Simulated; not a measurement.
# GeCl2 (model cell, started as rutile): following an unstable mode

Wanted: the energy along a soft mode of GeCl2 (model cell, started as rutile) and the structure at the end.

Calculated with an electronic-structure code; DFT r2SCAN, scalar-relativistic, plane waves, PAW.

The structure was built from a prototype and need not be the compound's stable phase.

## 1. The starting structure

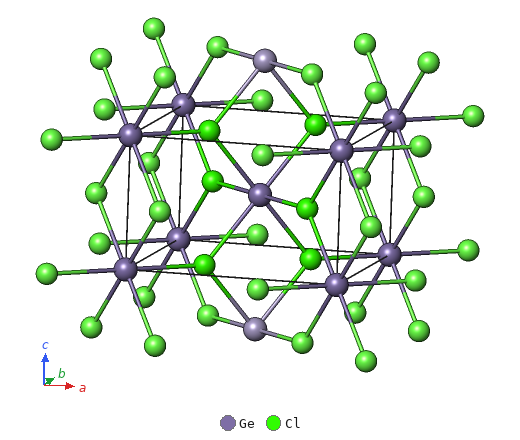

Start, viewed slightly off an axis; germanium purple, chlorine green. Some periodic images of atoms are drawn too.

## 2. Phonons on a q mesh

The cell comes from relaxations at this level that are not shown. The mesh has a single point along some directions, so zone-edge points there are not solved. Linear response on a 1×1×2 q mesh gives force constants as far as a supercell of that size would, and the tensors from the zone-centre run are typed in so that the long-range dipole term is interpolated apart.

Input file input.yaml:

```yaml
crystal:
  lattice:
    - [6.3207850091, 0.0, 0.0]
    - [0.0, 6.3207850091, 0.0]
    - [0.0, 0.0, 3.9452370847]
  atoms:
    - { symbol: Ge, position: [0.0, 0.0, 0.0] }
    - { symbol: Ge, position: [0.5, 0.5, 0.5] }
    - { symbol: Cl, position: [0.2986439101, 0.2986439101, 0.0] }
    - { symbol: Cl, position: [0.7013560899, 0.7013560899, 0.0] }
    - { symbol: Cl, position: [0.7986439101, 0.2013560899, 0.5] }
    - { symbol: Cl, position: [0.2013560899, 0.7986439101, 0.5] }
kpoints:
  mp_grid: { grid: [4, 4, 8] }
hamiltonian:
  xc: r2scan
scf:
  occupations: { method: fixed }
output:
  eigenvalues: true
phonons:
  method: dfpt
  qmesh: [1, 1, 2]
  temperatures: { t_max: 1000, t_step: 50 }
  qpath:
    path:
      - [[0.0, 0.0, 0.0], [0.0, 0.5, 0.0], [0.5, 0.5, 0.0], [0.0, 0.0, 0.0], [0.0, 0.0, 0.5], [0.0, 0.5, 0.5], [0.5, 0.5, 0.5], [0.0, 0.0, 0.5]]
      - [[0.0, 0.5, 0.0], [0.0, 0.5, 0.5]]
      - [[0.5, 0.5, 0.0], [0.5, 0.5, 0.5]]
    npoints: 10
  non_analytic_term:
    high_frequency_dielectric_tensor: [[5.5075, 0.0, 0.0], [0.0, 5.5075, 0.0], [0.0, 0.0, 5.1782]]
    born_effective_charges:
      - { species: Ge, tensor: [[4.0385, 0.7144, 0.0], [0.7144, 4.0385, 0.0], [0.0, 0.0, 4.1972]] }
      - { species: Ge, tensor: [[4.0385, -0.7144, 0.0], [-0.7144, 4.0385, 0.0], [0.0, 0.0, 4.1972]] }
      - { species: Cl, tensor: [[-2.0193, -1.7481, 0.0], [-1.7481, -2.0193, 0.0], [0.0, 0.0, -2.0986]] }
      - { species: Cl, tensor: [[-2.0193, -1.7481, 0.0], [-1.7481, -2.0193, 0.0], [0.0, 0.0, -2.0986]] }
      - { species: Cl, tensor: [[-2.0193, 1.7481, 0.0], [1.7481, -2.0193, 0.0], [0.0, 0.0, -2.0986]] }
      - { species: Cl, tensor: [[-2.0193, 1.7481, 0.0], [1.7481, -2.0193, 0.0], [0.0, 0.0, -2.0986]] }
    source: "zone-centre run at this cell"
```

The run is started by

```console
dft run input.yaml --threads 8 --pin off --max-ram 14336MiB --backend cpu --events-out ev --progress --plain --runs-dir out
```

Numbers of over 12 decimals in the logs are rounded to 6 here.

Log:

```text
Warning: phonons: the dynamical matrix that this run interpolates holds no multipole term above the dipole-dipole one, and a site of this crystal is no centre of inversion, so its interpolated transverse optical and acoustic branches and sound speeds can stay off near Gamma, and the density of states and the thermodynamics with them. What a run solves at a wave vector of phonons.qpoints, Gamma apart, where the deck admits one, is free of this, and under fd what a larger phonons.supercell samples
Engine: dft, aarch64-unknown-linux-gnu
Pseudopotentials: kind: paw
Pseudopotential: Ge, paw, valence charge 14, recommended cutoff 500 eV (meta_gga), Ge.paw
Pseudopotential: Cl, paw, valence charge 7, recommended cutoff 500 eV (meta_gga), Cl.paw
Functional definition: r2SCAN
  parameter k0 = 0.174
  parameter k1 = 0.065
  parameter a1 = 4.9479
  exchange = r2scan_x(k0 = k0, k1 = k1, a1 = a1)
  correlation = r2scan_c
Crystal: 6 atoms, lattice volume = 157.621 Å³
Basis set: ecut = 500 eV, 4059 PW (Γ), exchange–correlation on 240×240×150 points (125 copies of the dense FFT grid, shifted against one another)
Bands: 34, of which v1, the nominal top of the filled ones, is band 28 counted from 1 (27 counted from 0)
Symmetry: 16 space group operations
k-points: 68 of 128 (irreducible under 1 space group operation, time reversal used)
Non-local potential: Ge, projectors of the file, l = 0: 2, l = 1: 2, l = 2: 3, l = 3: 1
Non-local potential: Cl, projectors of the file, l = 0: 2, l = 1: 2, l = 2: 2
PAW form: soft (Blöchl's): semilocal exchange-correlation on the pseudo side does not see the compensation charge
PAW frozen core: Ge, regenerated for the run's functional (the file was generated under x = pbe(κ = 0.804, μ = 0.219515), c = pbe(β = 0.066725))
PAW frozen core: Cl, regenerated for the run's functional (the file was generated under x = pbe(κ = 0.804, μ = 0.219515), c = pbe(β = 0.066725))
PAW one-centre angular grid: Ge, 590 points (default); XC on 160 Gauss nodes
PAW one-centre angular grid: Cl, 302 points (default); XC on 160 Gauss nodes
Initial density: superposition of atomic densities (neutral atoms: chi_scale 0, normalization atom), corrected by the library's trained network
Initial wavefunctions: pseudopotential atomic-orbital guess
Functional: x = r2scan, c = r2scan; τ floored in thin density (d = 2e-4 eV/Å³)
SCF iter   1: F=—  HF=-12944.699734 eV  |F-HF|=—  |Δ(HF+E_count)|=         —  Δρ=4.69e-3  dr2=1.73e-2  dr2_τ=7.53e-3  ethr=1.77e-3  ⟨swp⟩=5.0  Hψ=8247  notcnv=0  defer=263
preconditioner: auto → Resta (q_TF=auto, 2.296 Å⁻¹)  ε∞=3.9  [insulator: Δε(μ)=2.165 eV  Ē_g=10.417 eV  n_scr=38 (ndim 8)  ℏωp=17.7 eV  f_vac=0.105  ε∞_Penn≈3.9]
SCF iter   2: F=—  HF=-12944.716385 eV  |F-HF|=—  |Δ(HF+E_count)|=   1.67e-2  Δρ=2.30e-3  dr2=6.37e-3  dr2_τ=1.29e-4  ethr=3.09e-5  ⟨swp⟩=2.0  Hψ=4904  notcnv=0  defer=266
SCF iter   3: F=—  HF=-12944.716246 eV  |F-HF|=—  |Δ(HF+E_count)|=   1.40e-4  Δρ=1.01e-3  dr2=1.31e-3  dr2_τ=2.81e-5  ethr=1.14e-5  ⟨swp⟩=2.3  Hψ=2703  notcnv=0  defer=270
SCF iter   4: F=—  HF=-12944.716270 eV  |F-HF|=—  |Δ(HF+E_count)|=   2.39e-5  Δρ=1.27e-4  dr2=1.60e-5  dr2_τ=1.01e-6  ethr=2.34e-6  ⟨swp⟩=2.0  Hψ=3286  notcnv=0  defer=270
SCF iter   5: F=—  HF=-12944.716282 eV  |F-HF|=—  |Δ(HF+E_count)|=   1.30e-5  Δρ=3.16e-5  dr2=2.93e-6  dr2_τ=3.71e-7  ethr=2.86e-8  ⟨swp⟩=2.0  Hψ=3420  notcnv=0  defer=116
SCF iter   6: F=—  HF=-12944.716356 eV  |F-HF|=—  |Δ(HF+E_count)|=   7.38e-5  Δρ=8.22e-6  dr2=2.28e-7  dr2_τ=2.92e-9  ethr=5.24e-9  ⟨swp⟩=2.0  Hψ=3149  notcnv=0  defer=116
SCF iter   7: F=—  HF=-12944.716356 eV  |F-HF|=—  |Δ(HF+E_count)|=   1.53e-7  Δρ=2.39e-6  dr2=1.45e-8  dr2_τ=3.23e-10  ethr=4.08e-10  ⟨swp⟩=2.0  Hψ=4100  notcnv=0  defer=116
SCF iter   8: F=—  HF=-12944.716356 eV  |F-HF|=—  |Δ(HF+E_count)|=   1.43e-8  Δρ=4.52e-7  dr2=3.51e-10  dr2_τ=1.30e-11  ethr=2.59e-11  ⟨swp⟩=2.0  Hψ=4100  notcnv=0  defer=116
SCF iter   9: F=—  HF=-12944.716356 eV  |F-HF|=—  |Δ(HF+E_count)|=  6.15e-10  Δρ=8.68e-8  dr2=1.53e-11  dr2_τ=8.31e-13  ethr=1.00e-12  ⟨swp⟩=2.0  Hψ=4100  notcnv=0  defer=116
SCF iter  10: F=-12944.716356 eV  HF=-12944.716356 eV  |F-HF|=0.00e0  |Δ(HF+E_count)|=  1.82e-11  Δρ=1.78e-8  dr2=6.40e-13  dr2_τ=2.72e-14  ethr=1.00e-12  ⟨swp⟩=11.5  Hψ=12102  notcnv=0
SCF 1 converged in 10 iterations: F = -12944.716356 eV  dr2 = 6.40e-13
  greatest PAW one-centre occupation: 0.998 electrons in one spin orbital (limit 2), on the Ge atom at site 0 (counted from 0), in its partial waves of l = 2
DFPT response loops at Γ: preconditioner auto → Resta (q_TF=auto, 2.296 Å⁻¹)  ε∞=5.2 (no band partly filled); β = 1.00, the filter's whole step (`scf.mixing.beta` (0.50) is not read by the response loops at its default; to damp them type it under 1.00, their step now; it binds the ground state too); Broyden in place of MSR1
NSCF: frozen V_eff on 30 k-points
NSCF: frozen V_eff on 100 k-points
DFPT response loops at q = (0, 0, -0.5) (fractional): mixed as the last ones told, above
SCF converged after 10 iterations
Free energy (F): -12944.716356 eV
Harris-Foulkes:  -12944.716356 eV  (|F-HF|=0.00e0)
Internal energy: -12944.716356 eV  (E = F + TS)
E sigma→0 (E₀):  -12944.716356 eV
Fermi energy:    3.298500 eV
--- Per-component energies (eV) ---
  E_band       = -545.813616
  E_kinetic    = 855.329851
  E_local      = -6642.206700  (includes V_loc(G=0)·N_el)
  E_nonlocal   = 937.986384
  E_hartree    = 2768.162021
  E_xc         = -551.045601
  E_vxc        = -669.939449  (∫ρ·V_xc dr)
  E_paw        = -6716.527123  (= ΣΔE_a)
  E_vpaw       = -599.493011  (= ΣTr[D̂ρ^β])
  E_aug_tail   = 0.000175  (compensation charges beyond the density's cutoff)
  E_vtau       = 36.185113  (kinetic-family band-sum trace: ∫τ·v_τ [+ j·A + Jᵃ·Aᵃ] dr)
  E_ewald      = -3593.698206
  E_core_change = -2.717159  (= ΣΔE_core)
  E_smearing   = -0.000000  (= −TS)
  E_closure    = -0.000000  (closes the sum)
  Σ components = -12944.716356   (vs F -12944.716356, Δ=0.00e0)
--- Band table (eV; the first three rows and the last of 68) ---
  k-point 0: bands = [... 24 lower, 1.2201, 1.2201, 1.6245, 3.1542, 5.6757, 5.6757, 6.3360, 8.2225, ... 2 higher]
  k-point 1: bands = [... 24 lower, 1.2006, 1.2006, 1.5628, 3.2864, 6.0615, 6.0615, 6.3477, 8.2420, ... 2 higher]
  k-point 2: bands = [... 24 lower, 1.0870, 1.3776, 1.5784, 3.2985, 6.5984, 6.8032, 6.8032, 8.2779, ... 2 higher]
  k-point 67: bands = [... 24 lower, 1.0435, 1.0435, 1.7832, 1.7832, 7.4029, 7.4029, 7.6137, 7.6137, ... 2 higher]
--- Phonons (Γ-DFPT): 4 representative perturbations + reference, on 68 of 128 k-points (Σ response iterations 29) ---
  k mesh reduced under 1 symmetry operation, with k and −k counted as one. Each operation leaves every solved perturbation unchanged. A smaller set is not considered because the functional reads the kinetic-energy density
  ASR residual: 1.314e-4 → 0.000e0 eV/Å²; symmetrization residual: 2.435e-5 eV/Å²
  ASR residual per site (eV/Å²): 1.31e-4 1.31e-4 1.38e-5 1.38e-5 1.38e-5 1.38e-5
  Γ frequencies (cm⁻¹): -100.87 -100.87 -98.53 -19.14 0.00 0.00 0.00 16.50 70.51 77.90 77.90 106.97 150.37 150.37 177.68 177.68 199.12 246.93
--- Phonons (arbitrary-q DFPT): 2 irreducible q on the 1×1×2 mesh ---
  q = [0.0000, 0.0000, 0.0000] (star 1, of the zone-centre solve; hermiticity 1.33e-5, symmetrization 3.36e-8): -100.87 -100.87 -98.53 -19.14 0.00 0.00 0.00 16.50 70.51 77.90 77.90 106.97 150.37 150.37 177.68 177.68 199.12 246.93
  q = [0.0000, 0.0000, -0.5000] (star 1, 4 solved perturbations in 170 linear systems a pass and spin channel, the states on 50 of 128 k-point pairs; hermiticity 1.68e-6, symmetrization 1.70e-12): -104.71 -104.71 64.15 64.15 76.17 76.17 79.47 79.47 84.11 84.11 123.56 123.56 136.92 136.92 141.84 141.84 209.56 209.56
  sum rule: each row above includes the acoustic sum rule's correction from the zone centre's row sums; it moved no ω² by more than (0.73 cm⁻¹)²
  mesh force constants: q→R imaginary residual 0.00e0; ASR residual 1.314e-4 → 0.000e0 eV/Å²; symmetrization residual 1.998e-15 eV/Å²
  interpolated dispersion: 94 rows × 18 modes
  density of states and harmonic sums: on the 10×10×16 q-mesh, interpolated from the force constants of a 1×1×2 supercell (with the dipole–dipole term of supplied tensors)
  largest difference from the sums on the solved wave vectors: F 4.05e-1 eV, S 5.71e-4 and C_V 1.65e-4 eV/K
  zero-point energy: 0.110428 eV/cell   skipped modes (ω ≤ 0): 501, of them read as no rigid motion or as one in doubt: 498 (2.582e0 modes/cell left out, lowest -104.71 cm⁻¹)   left out of the sums: 1.44e-1 of the cell's modes: C_V's classical limit lies that fraction below 3 k_B per atom; for a crystal, a wire or a layer, F and S can be off by more, and a phonons.interpolated_qmesh denser along its periods is the remedy for the sampling
```

Wall time 4.8 min (8 threads of Arm Neoverse N1, shared host); peak memory 3.6 GiB; 37 min of CPU time.

This step gave:

```yaml
gap_on_the_k_mesh: 2.197 eV
volume_per_atom: 26.27 Å³
sum_rule_residual_before_enforcement: 1.31e-4 eV/Å²
point_group: 4/mmm
highest_optical_mode_at_the_zone_centre_no_lo_to_term: 246.9 cm⁻¹
lowest_optical_zone_centre_mode: -100.9 cm⁻¹
lowest_mode_on_the_q_mesh_acoustic_modes_at_gamma_apart: -104.7 cm⁻¹
highest_frequency_at_a_solved_wavevector_no_lo_to_term_at_gamma: 246.9 cm⁻¹
```

Frequencies (cm⁻¹) solved at each irreducible wavevector; negative means imaginary. Frequencies by wavevector, by row:

| q in reciprocal lattice units | star | mode 1 | mode 2 | mode 3 | mode 4 | mode 16 | mode 17 | mode 18 |
| --- | --- | --- | --- | --- | --- | --- | --- | --- |
| 0 0 0 | 1 | -100.9 | -100.9 | -98.5 | -19.1 | 177.7 | 199.1 | 246.9 |
| 0 0 -0.5 | 1 | -104.7 | -104.7 | 64.2 | 64.2 | 141.8 | 209.6 | 209.6 |

Symmetry leaves 2 wavevectors to solve. The lowest mode among them, the acoustic zeros apart, lies at q = (0, 0, -0.5) and is imaginary, 104.7i cm⁻¹, so the energy falls along it.

## 3. The mode frozen in, largest atomic shift 0 Å

The mode followed lies at q = (0, 0, -0.5) with frequency 104.7i cm⁻¹ and is 2-fold degenerate, the softest among the wavevectors solved. At small amplitude the distorted cell has space group no. 96 by a symmetry search on the positions. The undistorted cell that holds it gives the zero of energy on the same k mesh.

System of this step: GeCl2 (model cell, started as rutile). The structure is tetragonal, space group P4_2/mnm (No. 136). Conventional cell: a = 6.321 Å, b = 6.321 Å, c = 3.945 Å, α = 90.00°, β = 90.00°, γ = 90.00°. Nearest to Ge lie 6 Cl at 2.67 Å. Cl has 3 Ge at 2.67 Å nearest. Farther neighbours and most contacts between anions are not listed.

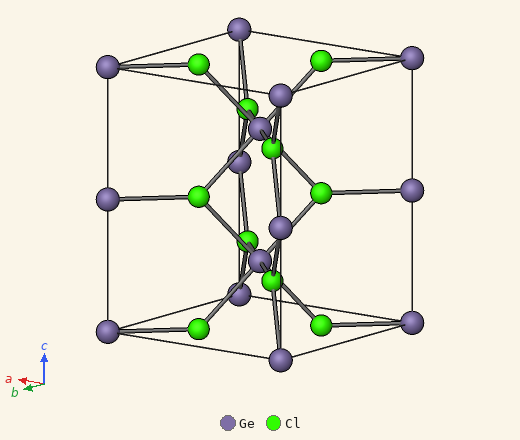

The cell of this step (germanium purple, chlorine green). Some periodic images of atoms are drawn too.

Input file input.yaml:

```yaml
crystal:
  lattice:
    - [6.3207850091, 0.0, 0.0]
    - [0.0, 6.3207850091, 0.0]
    - [0.0, 0.0, 7.8904741693]
  atoms:
    - { symbol: Ge, position: [0.0, 0.0, 0.0] }
    - { symbol: Ge, position: [0.0, 0.0, 0.5] }
    - { symbol: Ge, position: [0.5, 0.5, 0.25] }
    - { symbol: Ge, position: [0.5, 0.5, 0.75] }
    - { symbol: Cl, position: [0.2986439101, 0.2986439101, 0.0] }
    - { symbol: Cl, position: [0.2986439101, 0.2986439101, 0.5] }
    - { symbol: Cl, position: [0.7013560899, 0.7013560899, 0.0] }
    - { symbol: Cl, position: [0.7013560899, 0.7013560899, 0.5] }
    - { symbol: Cl, position: [0.7986439101, 0.2013560899, 0.25] }
    - { symbol: Cl, position: [0.7986439101, 0.2013560899, 0.75] }
    - { symbol: Cl, position: [0.2013560899, 0.7986439101, 0.25] }
    - { symbol: Cl, position: [0.2013560899, 0.7986439101, 0.75] }
kpoints:
  mp_grid: { grid: [4, 4, 4] }
hamiltonian:
  xc: r2scan
scf:
  occupations: { method: gaussian, width: 0.02 }
output:
  forces: true
  stress: true
  eigenvalues: true
```

Log:

```text
[...]
Crystal: 12 atoms, lattice volume = 315.243 Å³
Basis set: ecut = 500 eV, 8073 PW (Γ), exchange–correlation on 192×192×240 points (64 copies of the dense FFT grid, shifted against one another)
Bands: 68, of which v1, the nominal top of the filled ones, is band 56 counted from 1 (55 counted from 0)
Symmetry: 32 space group operations
[...]
k-points: 18 of 64
[...]
k-point 0: bands = [... 52 lower, 1.6245, 2.3669, 2.3669, 3.1542, 5.6757, 5.6757, 6.3360, 7.5542, ... 5 higher]
  k-point 1: bands = [... 52 lower, 1.5628, 1.9151, 2.9113, 3.2864, 6.0615, 6.0615, 6.3477, 7.1592, ... 5 higher]
  k-point 2: bands = [... 52 lower, 1.5784, 1.5784, 3.2985, 3.2985, 6.5984, 6.5984, 6.8032, 6.8032, ... 5 higher]
  k-point 17: bands = [... 52 lower, 2.1826, 2.1826, 2.1826, 2.1826, 7.1466, 7.1466, 7.1466, 7.1466, ... 5 higher]
[key lines of the parts left out:]
SCF converged after 7 iterations
Free energy (F): -25889.432713 eV
Fermi energy:    4.396802 eV
P = ⅓ Tr σ = 0.0017 GPa (0.017 kbar)
```

The job ended after 11 s (8 threads; peak memory 2.1 GiB).

This step gave:

```
pressure                         : 0.001652 GPa
energy from the undistorted cell : 0 meV/atom
```

At this level the gap is 2.20 eV on the k-mesh of the self-consistent run, which can miss the band edges.

## 4. The mode frozen in, largest atomic shift 0.22 Å

The atoms are moved along the unstable eigenvector, the largest shift by 0.22 Å, with the cell fixed.

Input file input.yaml:

```yaml
crystal:
  lattice:
    - [6.3207850091, 0.0, 0.0]
    - [0.0, 6.3207850091, 0.0]
    - [0.0, 0.0, 7.8904741693]
  atoms:
    - { symbol: Ge, position: [-0.0191294813, 0.0191294813, 0.0] }
    - { symbol: Ge, position: [0.0191294813, -0.0191294813, 0.5] }
    - { symbol: Ge, position: [0.5191294813, 0.5191294813, 0.25] }
    - { symbol: Ge, position: [0.4808705187, 0.4808705187, 0.75] }
    - { symbol: Cl, position: [0.2916012524, 0.3056865678, -0.0267158085] }
    - { symbol: Cl, position: [0.3056865678, 0.2916012524, 0.5267158085] }
    - { symbol: Cl, position: [0.6943134322, 0.7083987476, 0.0267158085] }
    - { symbol: Cl, position: [0.7083987476, 0.6943134322, 0.4732841915] }
    - { symbol: Cl, position: [0.8056865678, 0.2083987476, 0.2232841915] }
    - { symbol: Cl, position: [0.7916012524, 0.1943134322, 0.7767158085] }
    - { symbol: Cl, position: [0.2083987476, 0.8056865678, 0.2767158085] }
    - { symbol: Cl, position: [0.1943134322, 0.7916012524, 0.7232841915] }
kpoints:
  mp_grid: { grid: [4, 4, 4] }
hamiltonian:
  xc: r2scan
scf:
  occupations: { method: gaussian, width: 0.02 }
output:
  forces: true
  stress: true
  eigenvalues: true
```

Log:

```text
[...]
Crystal: 12 atoms, lattice volume = 315.243 Å³
Basis set: ecut = 500 eV, 8073 PW (Γ), exchange–correlation on 192×192×240 points (64 copies of the dense FFT grid, shifted against one another)
Bands: 68, of which v1, the nominal top of the filled ones, is band 56 counted from 1 (55 counted from 0)
Symmetry: 8 space group operations
[...]
k-points: 18 of 64
[...]
k-point 0: bands = [... 52 lower, 1.5102, 2.1866, 2.1866, 3.3607, 6.0117, 6.0117, 6.2504, 7.1643, ... 5 higher]
  k-point 1: bands = [... 52 lower, 1.4612, 1.7554, 2.8331, 3.4342, 6.2331, 6.2553, 6.3551, 7.1179, ... 5 higher]
  k-point 2: bands = [... 52 lower, 1.5190, 1.5190, 3.3306, 3.3306, 6.3735, 6.3735, 6.8953, 6.8953, ... 5 higher]
  k-point 17: bands = [... 52 lower, 2.1981, 2.1981, 2.1981, 2.1981, 7.0956, 7.0956, 7.0956, 7.0956, ... 5 higher]
[key lines of the parts left out:]
SCF converged after 7 iterations
Free energy (F): -25889.672152 eV
Fermi energy:    4.539789 eV
P = ⅓ Tr σ = 1.8501 GPa (18.501 kbar)
```

Wall time 14 s (8 threads); peak memory 1.7 GiB.

This step gave:

```
pressure                         : 1.850 GPa
gap on the k-mesh                : 2.211 eV
energy from the undistorted cell : -19.95 meV/atom
```

The energy, extrapolated to zero smearing, is -19.95 meV/atom against the undistorted cell.

The run ends at a pressure of 1.85 GPa, with forces up to 0.12 eV/Å.

## 5. Energy along the mode, all amplitudes (two of the runs are shown above)

An imaginary frequency means negative curvature, so the energy should fall and then rise again as anharmonic terms take over.

Numbers from this step:

| Quantity | Value |
| --- | --- |
| depth at the lowest point sampled | 19.95 meV/atom |
| largest atomic shift at that point | 0.22 Å |

Energy from the parent against largest atomic shift:

```
largest atomic shift (Å)  energy from the parent (meV/atom)
                   0.000                                  0
                   0.040                              -1.21
                   0.080                              -4.62
                   0.140                              -12.2
                   0.220                              -20.0
                   0.320                              -3.15
                   0.450                                136
```

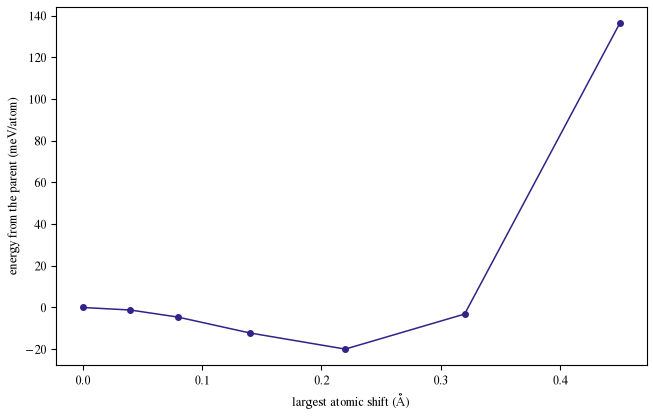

Energy from the parent, plotted against largest atomic shift.

Displacement at unit largest shift by atom:

```csv
atom,x (Å),y (Å),z (Å),size
Ge1,-0.550,0.550,0.000,0.778
Ge2,0.550,-0.550,0.000,0.778
Ge3,0.550,0.550,0.000,0.778
Ge4,-0.550,-0.550,0.000,0.778
Cl5,-0.202,0.202,-0.958,1.000
Cl6,0.202,-0.202,0.958,1.000
Cl7,-0.202,0.202,0.958,1.000
Cl8,0.202,-0.202,-0.958,1.000
Cl9,0.202,0.202,-0.958,1.000
Cl10,-0.202,-0.202,0.958,1.000
Cl11,0.202,0.202,0.958,1.000
Cl12,-0.202,-0.202,-0.958,1.000
```

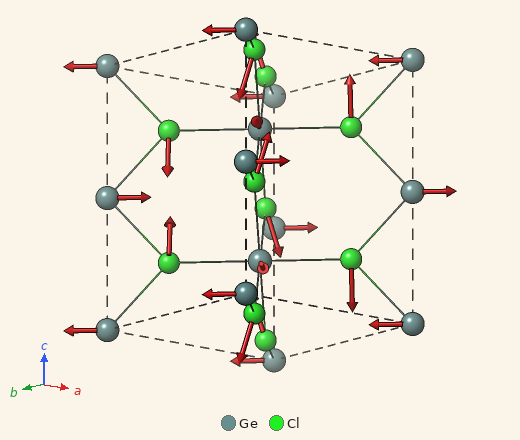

Displacement at unit largest shift as arrows, the longest 1.000 Å. Some periodic images of atoms are drawn too.

The lowest of the steps tried is at 0.22 Å, 20.0 meV/atom below the parent; the bottom of the well need not coincide with a step.

(Part 1 of 2 ends here.)

[Logs are printed without paths, hosts, clocks, repeated set-up lines and the standing remarks that a program may print on its own settings, such as how far it seeks lower states.]

[Hosts, paths, dates, database ids (printed as entryN), source tags and the programs' standing remarks are cut or masked in the printed files.]
